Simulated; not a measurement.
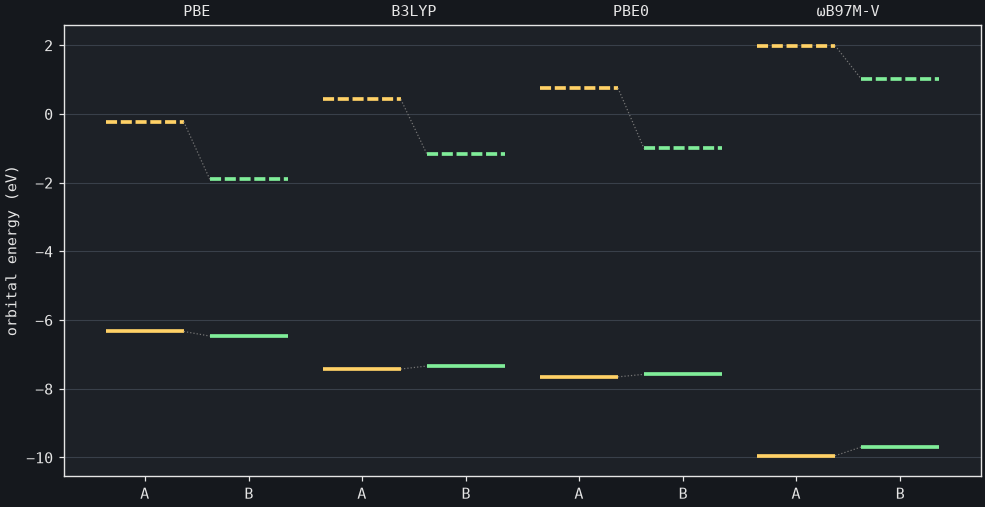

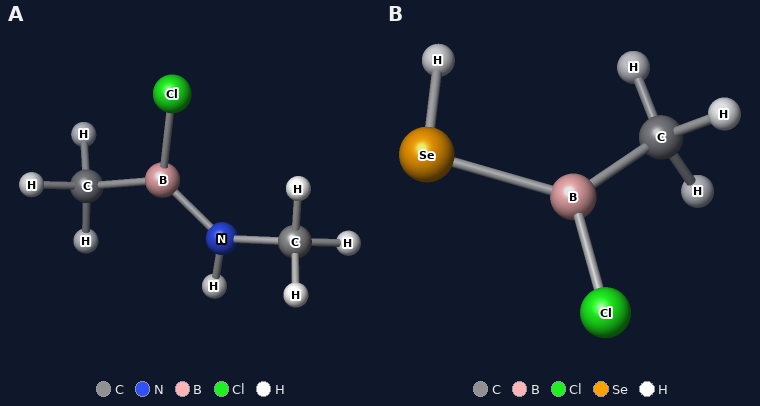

One change: A, C₂H₇BClN (SMILES CNB(C)Cl), becomes B, CH₄BClSe (SMILES CB(Cl)[SeH]). CH₄N (bound through N) on B is replaced by SeH. HOMO (solid) and LUMO (dashed) computed in def2-TZVPP at PBE0-D4/def2-TZVP geometries, both minima by their frequencies, gas phase. Empty levels above zero depend strongly on the basis.

Q: What does the change do to HOMO and LUMO?

A: PBE: the HOMO falls by 0.13 eV, the LUMO falls by 1.68 eV, and the separation goes from 6.11 to 4.56 eV. B3LYP: the HOMO rises by 0.09 eV, the LUMO falls by 1.59 eV, and the separation goes from 7.85 to 6.17 eV. PBE0: the HOMO rises by 0.07 eV, the LUMO falls by 1.76 eV, and the separation goes from 8.41 to 6.58 eV. ωB97M-V: the HOMO rises by 0.25 eV, the LUMO falls by 0.97 eV, and the separation goes from 11.94 to 10.72 eV.

Q: Do the functionals agree on the effect?

A: Not on every direction; the HOMO shift lies between −0.13 and 0.25 eV and the LUMO shift between −1.76 and −0.97 eV, while the separations themselves differ by up to 6.2 eV between functionals.

Note: one conformer of each flexible molecule.
